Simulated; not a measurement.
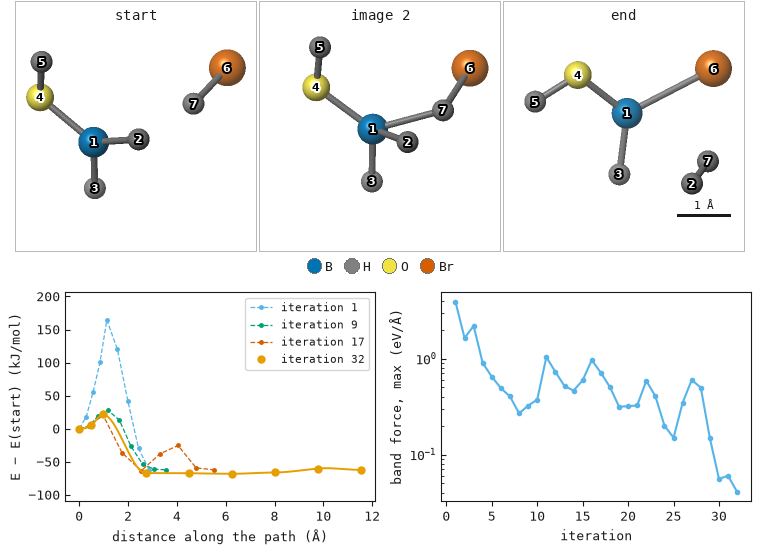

NEB run on BH₄OBr. Images are numbered from 0 (start) to 8 (end). The plot follows the band through its iterations. The picture is a ball-and-stick view, seen at a tilt.

All numbers below come from RKS LDA/def2-SVP. Set-up: 7 movable images; climbing image; force threshold 0.05 eV/Å; iteration limit 60; starting path through a guess of the saddle point.

**Did the band converge, and can the barrier be trusted?**

The run is converged, with reservations. The band converged in 32 iterations. The largest component of the band force went from 3.9 to 0.041 eV/Å. The climbing image converged on the top of the path. Its curvatures weren't checked. The first iteration put the highest image at 164.5 kJ/mol. Forward barrier 21.5 kJ/mol, backward barrier 83.7 kJ/mol, with image 2 at the top; the reaction energy is −62.1 kJ/mol. Image 5 lies below both ends, at −68.1 kJ/mol, which points to an intermediate minimum that so few images don't resolve.

Cost: 3.4 min on 1 thread of Arm Neoverse V2, with other jobs on the host, peak memory 0.14 GiB.
